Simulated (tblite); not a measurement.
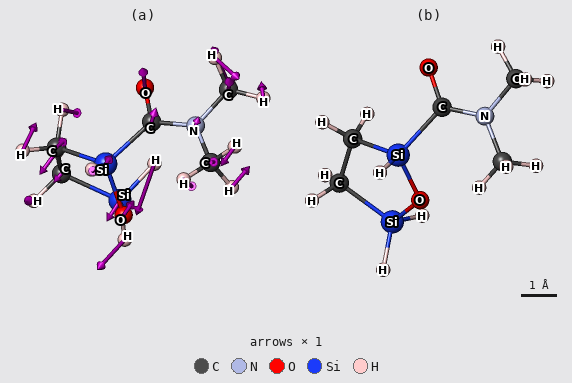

The structure of C5H13NO2Si2 before (left) and after (right) a relaxation, at one scale. The purple arrows give the displacements, at their true length.

A ball-and-stick model, seen at a tilt.

Computed with GFN2-xTB geometry optimisation, gas phase in tblite 0.8.0. 

Q: What changed between the two?

A: After 178 geometry steps the energy has fallen by 26.6 kcal/mol. The largest move after the best rigid fit is that of an H atom, 2.00 Å. Largest moves by element: H 2.00 Å, O 1.01 Å, C 0.80 Å, Si 0.74 Å, N 0.31 Å. Near-neighbour distances that change, for instance: C–Si 1.826 → 1.911 Å, O–Si 1.729 → 1.647 Å, C–N 1.410 → 1.347 Å, C–H 1.139 → 1.095 Å. Bond angles that change, for instance: Si–O–Si 99.9° → 118.7°, O–Si–H 114.0° → 105.7°, C–Si–H 107.9° → 114.9°. Among other motions, torsion angles change about O–Si by about 60°, C–N by about 50°, C–Si by about 50°. The run took 1.8 s on 1 thread of Arm Neoverse V2, with other jobs on the host.
